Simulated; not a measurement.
# ClH5N2Si: what the fields show

```xyz
9

Cl   -2.7501    1.2954    3.3142
N    -2.3316   -0.0974    0.3406
N    -0.5498    1.5837    1.2517
Si   -2.4577    1.2501    1.2157
H    -3.1078   -0.6766    0.0426
H    -2.9719    2.5955    0.8123
H    -0.2758    0.7049    0.7869
H    -0.2215    2.3839    0.7087
H    -0.1621    1.6271    2.1961
```

Geometry: PBE0-D3(BJ)/def2-SVP.

These are results of isolated molecule in a Gaussian basis; Kohn-Sham density functional theory, functional PBE0, not measurements.

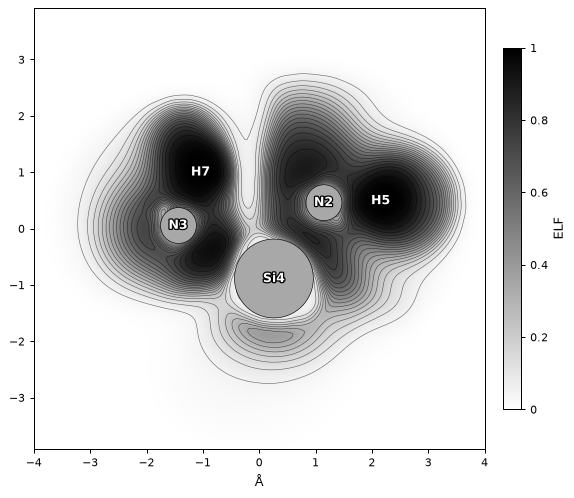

Figure 1. ELF on the plane of atoms Si4, N2 and H5. Grey discs cover the atomic cores.

**Interpret the plot.**

- Atoms in the plane: N, Si and H.
- Si–N (1.61 Å): the ELF peaks at about 0.85 between the atoms; a short, strongly polar bond.
- N–H (1.01 Å): the ELF climbs to about 1 towards the hydrogen, as it does in any bond to H (a covalent bond by its length).
- The ELF also peaks beside N2, away from the bonds: lone-pair regions.

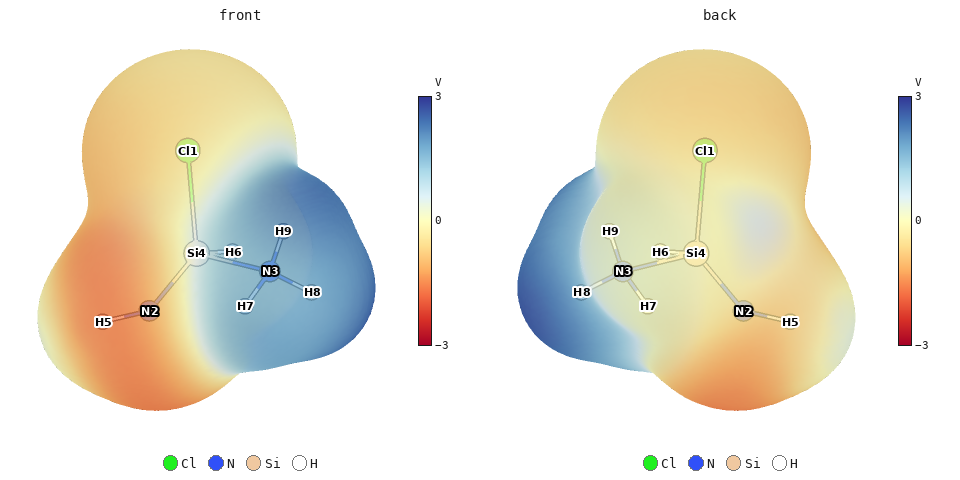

Figure 2. The electrostatic potential painted on the density surface at 0.001 e/bohr³, seen from the front and from behind; red is negative and blue positive.

**Where is the surface potential most negative and most positive?**

The most negative region (about −1.6 V) lies over N2, the most positive (about +2.6 V) over H8. N2 is a likely acceptor of a hydrogen bond.

**What dipole moment does the calculation give?**

Its dipole moment is 4.90 D.

Time and hardware: the run behind this (9 atoms in its input) took 12 s (wall time) on one thread of Arm Neoverse V1. Launch command: `dft run input.yaml --threads 1 --pin off --max-ram 2610MiB --events-out events.jsonl --progress --plain --runs-dir runs`. The host was shared, and the program was a development build.
